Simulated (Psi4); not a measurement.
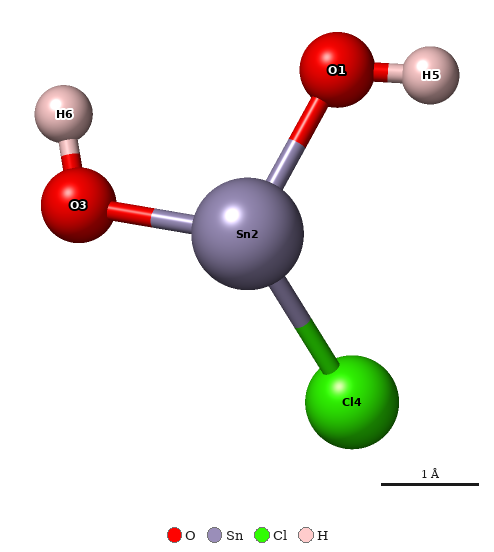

**Figure 1.** The input geometry (ball-and-stick view, seen at a tilt; atoms are numbered from 1 in the order of the input). Sticks mark near contacts. Bond lengths as drawn: Cl–Sn 2.35 Å, H–O 0.96 Å and O–Sn 1.96 to 1.97 Å.

# Single-point calculation of SnH$_{2}$ClO$_{2}$

System: SnH$_{2}$ClO$_{2}$, multiplicity 2.
Method: PBE0/def2-SVP, UKS, core potentials def2 (Psi4 1.11).

The geometry comes from this level: PBE0-D4/def2-TZVP.

**The input (calc.py)**
```python
import psi4

psi4.set_memory(1600000000)
psi4.set_num_threads(1)
psi4.set_output_file('clh2o2sn.out', False)

m = psi4.geometry("""
0 2
O     -0.447400     1.400500    -0.158300
Sn     0.371800    -0.318200    -0.659700
O      1.256500    -0.847900     1.007700
Cl    -1.328200    -1.877100    -1.106600
H     -1.182700     1.666400    -0.718500
H      1.372100    -0.087800     1.589200
symmetry c1
""")

options = {'basis': 'def2-SVP', 'reference': 'uks', 'scf_type': 'df', 'orbital_optimizer_package': 'ooo'}
psi4.set_options(options)

E = psi4.energy('pbe0')
print(f'total energy {E:.8f} hartree = {E * 27.211386:.5f} eV')
```

Run on 1 thread of AMD EPYC (Zen 5), 16 GiB of memory available, shared host.

Command:
```bash
python calc.py
```

**Output**
```
Psi4 1.11 release

   => Loading Basis Set <=

    Name: DEF2-SVP
    Role: ORBITAL
    Keyword: BASIS

    !!!  WARNING: ECP capability is in beta. Please check occupations closely.  !!!

         ---------------------------------------------------------
                                   SCF
                              UKS Reference
                        1 Threads,   1525 MiB Core
         ---------------------------------------------------------

  ==> Geometry <==

    Molecular point group: c1
    Full point group: C1

    Geometry (in Angstrom), charge = 0, multiplicity = 2:

       Center              X                  Y                   Z               Mass
    ------------   -----------------  -----------------  -----------------  -----------------
         O           -0.507049421227     1.894807946711     0.388789779136    15.994914619570
         SN           0.312150578773     0.176107946711    -0.112610220864   119.902201630000
         O            1.196850578773    -0.353592053289     1.554789779136    15.994914619570
         CL          -1.387849421227    -1.382792053289    -0.559510220864    34.968852682000
         H           -1.242349421227     2.160707946711    -0.171410220864     1.007825032230
         H            1.312450578773     0.406507946711     2.136289779136     1.007825032230

  Running in c1 symmetry.

  Rotational constants: A =      0.15770  B =      0.07637  C =      0.06081 [cm^-1]
  Rotational constants: A =   4727.69285  B =   2289.54357  C =   1823.17338 [MHz]
  Nuclear repulsion =  256.603148415413614

  Charge       = 0
  Multiplicity = 2
  Electrons    = 57
  Nalpha       = 29
  Nbeta        = 28

  ==> Algorithm <==

  SCF Algorithm Type is DF.
  DIIS enabled.
  MOM disabled.
  Fractional occupation disabled.
  Guess Type is SAD.
  Energy threshold   = 1.00e-06
  Density threshold  = 1.00e-06
  Integral threshold = 1.00e-12

  ==> Primary Basis <==

  Basis Set: DEF2-SVP
    Blend: DEF2-SVP
    Number of shells: 36
    Number of basis functions: 82
    Number of Cartesian functions: 87
    Spherical Harmonics?: true
    Max angular momentum: 2

  Core potential: DEF2-SVP
    Number of shells: 4
    Number of ECP primitives: 18
    Number of ECP core electrons: 28
    Max angular momentum: 3

  ==> DFT Potential <==

   => LibXC <=

    Version 7.1.2

   => Composite Functional: PBE0 <=

    PBE0 Hyb-GGA Exchange-Correlation Functional

    Deriv               =              1
    GGA                 =           TRUE
    Meta                =          FALSE

    Exchange Hybrid     =           TRUE
    MP2 Hybrid          =          FALSE

   => Exchange Functionals <=

    0.7500   Perdew, Burke & Ernzerhof

   => Exact (HF) Exchange <=

    0.2500               HF

   => Correlation Functionals <=

    1.0000   Perdew, Burke & Ernzerhof

   => LibXC Density Thresholds  <==

    XC_HYB_GGA_XC_PBEH:  1.00E-15

   => Molecular Quadrature <=

    Radial Scheme          =       TREUTLER
    Pruning Scheme         =           NONE
    Nuclear Scheme         =       TREUTLER

    Blocking Scheme        =         OCTREE
    BS radius alpha        =              1
    Pruning alpha          =              1
    Radial Points          =             75
    Spherical Points       =            302
    Total Points           =         129609
    Total Blocks           =           1035
    Max Points             =            256
    Max Functions          =             80
    Weights Tolerance      =       1.00E-15

   => Loading Basis Set <=

    Name: (DEF2-SVP AUX)
    Role: JKFIT
    Keyword: DF_BASIS_SCF

  ==> Integral Setup <==

  DFHelper Memory: AOs need 0.030 GiB; user supplied 0.898 GiB.
  SCF_SUBTYPE=INCORE selected. In-core MEM_DF algorithm will be used.
  Using in-core AOs.

  ==> MemDFJK: Density-Fitted J/K Matrices <==

    J tasked:                   Yes
    K tasked:                   Yes
    wK tasked:                   No
    Memory [MiB]:               919
    Algorithm:                 Core
    Schwarz Cutoff:           1E-12
    Mask sparsity (%):       4.2832
    Fitting Condition:        1E-10

   => Auxiliary Basis Set <=

  Basis Set: (DEF2-SVP AUX)
    Blend: DEF2-UNIVERSAL-JKFIT
    Number of shells: 146
    Number of basis functions: 536
    Number of Cartesian functions: 690
    Spherical Harmonics?: true
    Max angular momentum: 5

  Cached 100.0% of DFT collocation blocks in 0.219 [GiB].

  Minimum eigenvalue in the overlap matrix is 3.0413405558E-02.
  Reciprocal condition number of the overlap matrix is 7.7022026819E-03.
    Using symmetric orthogonalization.

  ==> Pre-Iterations <==

  SCF Guess: Superposition of Atomic Densities via on-the-fly atomic UHF (no occupation information).

   -------------------------
    Irrep   Nso     Nmo
   -------------------------
     A         82      82
   -------------------------
    Total      82      82
   -------------------------

  ==> Iterations <==

                           Total Energy        Delta E     RMS |[F,P]|

   @DF-UKS iter SAD:  -823.82045368979038   -8.23820e+02   0.00000e+00
   @DF-UKS iter   1:  -825.23653023757265   -8.25237e+02   1.18684e-02 ADIIS+DIIS
   @DF-UKS iter   2:  -825.23653023757265    0.00000e+00   2.31066e-02 EDIIS+DIIS
   @DF-UKS iter   3:  -825.59306322463772   -3.56533e-01   2.74094e-03 EDIIS+DIIS
   @DF-UKS iter   4:  -825.61939320135821   -2.63300e-02   9.71507e-04 ADIIS+DIIS
   @DF-UKS iter   5:  -825.62066485492153   -1.27165e-03   7.77756e-04 ADIIS+DIIS
   @DF-UKS iter   6:  -825.62233570698663   -1.67085e-03   1.32796e-04 ADIIS+DIIS
   @DF-UKS iter   7:  -825.62240644492431   -7.07379e-05   5.60899e-05 DIIS
   @DF-UKS iter   8:  -825.62242009240526   -1.36475e-05   3.70328e-05 DIIS
   @DF-UKS iter   9:  -825.62242609126395   -5.99886e-06   8.81144e-06 DIIS
   @DF-UKS iter  10:  -825.62242685375338   -7.62489e-07   3.51585e-06 DIIS
   @DF-UKS iter  11:  -825.62242691659321   -6.28398e-08   3.08130e-06 DIIS
   @DF-UKS iter  12:  -825.62242694796782   -3.13746e-08   9.24614e-07 Converged
  Energy and wave function converged.

  ==> Post-Iterations <==

   Electrons on quadrature grid:
      Nalpha   =   29.0000027109 ; deviation = 2.711e-06
      Nbeta    =   28.0000035373 ; deviation = 3.537e-06
      Ntotal   =   57.0000062482 ; deviation = 6.248e-06

   @Spin Contamination Metric:   4.566368854E-03
   @S^2 Expected:                7.500000000E-01
   @S^2 Observed:                7.545663689E-01
   @S   Expected:                5.000000000E-01
   @S   Observed:                5.000000000E-01

    Orbital Energies [Eh]
    ---------------------

    Alpha Occupied:

       1A   -101.668371     2A    -19.221751     3A    -19.218665
       4A     -9.519246     5A     -7.259715     6A     -7.251838
       7A     -7.251562     8A     -5.185101     9A     -3.519836
      10A     -3.517647    11A     -3.516527    12A     -1.105055
      13A     -1.096316    14A     -1.085168    15A     -1.082072
      16A     -1.081305    17A     -0.996351    18A     -0.972754
      19A     -0.822899    20A     -0.555859    21A     -0.499594
      22A     -0.441239    23A     -0.380669    24A     -0.371549
      25A     -0.361614    26A     -0.336307    27A     -0.328434
      28A     -0.326141    29A     -0.256597

    Alpha Virtual:

      30A      0.000607    31A      0.006721    32A      0.013735
      33A      0.095623    34A      0.117419    35A      0.180768
      36A      0.215539    37A      0.271352    38A      0.273145
      39A      0.357487    40A      0.360556    41A      0.384124
      42A      0.490802    43A      0.561297    44A      0.629575
      45A      0.642292    46A      0.669205    47A      0.797627
      48A      0.804248    49A      0.810551    50A      0.817974
      51A      0.874839    52A      0.946710    53A      0.952411
      54A      0.991832    55A      1.027016    56A      1.032284
      57A      1.062988    58A      1.090605    59A      1.159332
      60A      1.251411    61A      1.314582    62A      1.359128
      63A      1.464592    64A      1.465942    65A      1.601300
      66A      1.661904    67A      2.228843    68A      2.230195
      69A      2.653112    70A      2.665360    71A      2.739875
      72A      2.770196    73A      2.949390    74A      2.970276
      75A      2.973561    76A      2.990686    77A      3.705361
      78A      3.722602    79A     14.568308    80A     15.232913
      81A     15.380977    82A     51.912541

    Beta Occupied:

       1A   -101.666981     2A    -19.217004     3A    -19.213987
       4A     -9.517883     5A     -7.255651     6A     -7.250788
       7A     -7.250556     8A     -5.182540     9A     -3.517735
      10A     -3.515563    11A     -3.514240    12A     -1.100546
      13A     -1.092334    14A     -1.080723    15A     -1.078928
      16A     -1.077475    17A     -0.985773    18A     -0.962625
      19A     -0.813352    20A     -0.543584    21A     -0.493093
      22A     -0.427987    23A     -0.359734    24A     -0.353948
      25A     -0.350406    26A     -0.325411    27A     -0.324165
      28A     -0.321256

    Beta Virtual:

      29A     -0.152210    30A      0.017736    31A      0.021244
      32A      0.030527    33A      0.103112    34A      0.123338
      35A      0.190118    36A      0.228046    37A      0.279218
      38A      0.281781    39A      0.369570    40A      0.376648
      41A      0.411297    42A      0.502335    43A      0.571507
      44A      0.635549    45A      0.645195    46A      0.674515
      47A      0.801480    48A      0.806017    49A      0.821213
      50A      0.829469    51A      0.886971    52A      0.949270
      53A      0.957519    54A      1.001449    55A      1.033138
      56A      1.038210    57A      1.073723    58A      1.095445
      59A      1.165235    60A      1.258092    61A      1.320658
      62A      1.364718    63A      1.466152    64A      1.467711
      65A      1.604904    66A      1.665748    67A      2.231535
      68A      2.233246    69A      2.666204    70A      2.677784
      71A      2.752351    72A      2.782412    73A      2.959460
      74A      2.974422    75A      2.979281    76A      2.998447
      77A      3.709370    78A      3.726537    79A     14.576722
      80A     15.235726    81A     15.383617    82A     51.914545

    Final Occupation by Irrep:
              A
    DOCC [    28 ]
    SOCC [     1 ]
    NA   [    29 ]
    NB   [    28 ]

  @DF-UKS Final Energy:  -825.62242694796714

   => Energetics <=

    Nuclear Repulsion Energy =            256.6031484154136137
    One-Electron Energy =               -1732.1538636751415652
    Two-Electron Energy =                 698.4858187475354043
    DFT Exchange-Correlation Energy =     -48.5575304357746944
    Empirical Dispersion Energy =           0.0000000000000000
    VV10 Nonlocal Energy =                  0.0000000000000000
    Total Energy =                       -825.6224269479671420

  UHF NO Occupations:
  HONO-2 :   27  A 1.9993897
  HONO-1 :   28  A 1.9988559
  HONO-0 :   29  A 1.0000000
  LUNO+0 :   30  A 0.0011441
  LUNO+1 :   31  A 0.0006103
  LUNO+2 :   32  A 0.0003836
  LUNO+3 :   33  A 0.0000334

Computation Completed

Properties will be evaluated at   0.000000,   0.000000,   0.000000 [a0]

Properties computed using the SCF density matrix

 Multipole Moments:

 ------------------------------------------------------------------------------------
     Multipole            Electronic (a.u.)      Nuclear  (a.u.)        Total (a.u.)
 ------------------------------------------------------------------------------------

 L = 1.  Multiply by 2.5417464519 to convert [e a0] to [Debye]
 Dipole X            :         21.3081635          -21.0470458            0.2611176
 Dipole Y            :          9.7954983           -8.9500208            0.8454775
 Dipole Z            :        -10.9148193           10.4396359           -0.4751834
 Magnitude           :                                                    1.0043973

 ------------------------------------------------------------------------------------

	total time  =          6 seconds =       0.10 minutes
```

**Standard output**
```
total energy -825.62242695 hartree = -22466.33055 eV
```

**Summary**

| quantity | value |
| --- | --- |
| outcome | converged |
| total energy | −825.622427 hartree |
| basis functions | 82 |
| ⟨S²⟩ | 0.755 |
| dipole moment | 2.55 D |
| wall time | 7.2 s |
| peak memory | 0.44 GiB |
